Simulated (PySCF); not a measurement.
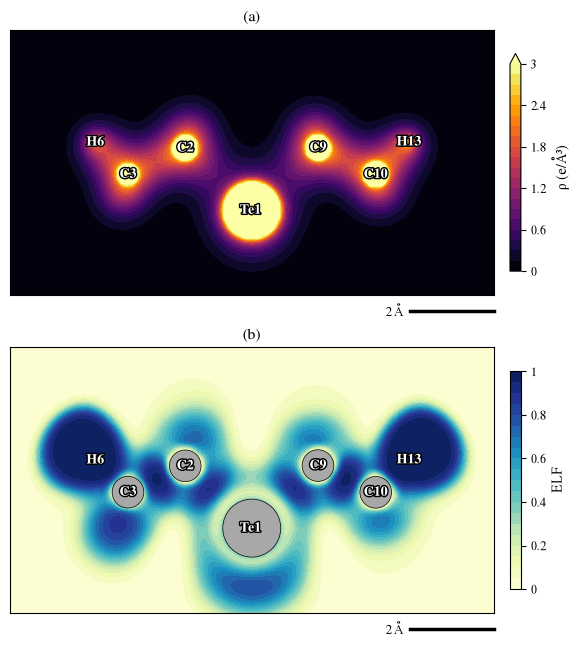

The picture shows: C4H10Te (TeEt2). (a) electron density; (b) ELF on the plane of atoms Te1, C9 and C10. Grey discs cover the atomic cores in the ELF map.

Geometry: PBE0-D3(BJ)/def2-SVP; core potentials replace the inner electrons of Te.

The calculation used PySCF 2.14.0, CAM-B3LYP/def2-SVPD, SCF density, gas phase, scalar-relativistic core potentials on the heavy atoms.

| atom | x (Å) | y (Å) | z (Å) |
| --- | --- | --- | --- |
| Te | -0.0032 | -0.0941 | -1.1466 |
| C | 1.5817 | -0.0545 | 0.3352 |
| C | 2.9448 | 0.1359 | -0.2997 |
| H | 1.5257 | -0.9991 | 0.8949 |
| H | 1.3395 | 0.7688 | 1.0231 |
| H | 3.7332 | 0.1346 | 0.4706 |
| H | 3.1803 | -0.6710 | -1.0111 |
| H | 3.0090 | 1.0914 | -0.8425 |
| C | -1.5793 | -0.0460 | 0.3429 |
| C | -2.9550 | -0.0690 | -0.2927 |
| H | -1.4233 | 0.8669 | 0.9354 |
| H | -1.4219 | -0.9160 | 0.9966 |
| H | -3.7392 | -0.0373 | 0.4812 |
| H | -3.1114 | 0.7955 | -0.9565 |
| H | -3.1136 | -0.9824 | -0.8869 |

Read the bonding off the picture.

Answer.
- The section cuts through Te, C and H sites.
- C–C (1.52 Å): ρ at the midpoint is about 1.7 e/Å³; the ELF peaks at about 0.95 between the atoms, as expected for a covalent bond.
- C–Te (2.17 Å): ρ is about 0.74 e/Å³ halfway; the ELF peaks at about 0.90 between the atoms; a shared electron pair.
- C–H (1.10 Å): ρ at the midpoint is about 1.9 e/Å³; the ELF climbs to about 1 towards the hydrogen, as it does in any bond to H: a covalent bond by its length.
- The ELF also peaks beside Te1, away from the bonds: lone-pair regions.

Timing: the TDDFT CAM-B3LYP/def2-SVPD run behind this (15 atoms in its input) took 2 min of wall time on one thread of Arm Neoverse N1, with a peak memory of 1.1 GiB. The host was shared with other jobs, which can slow a run.
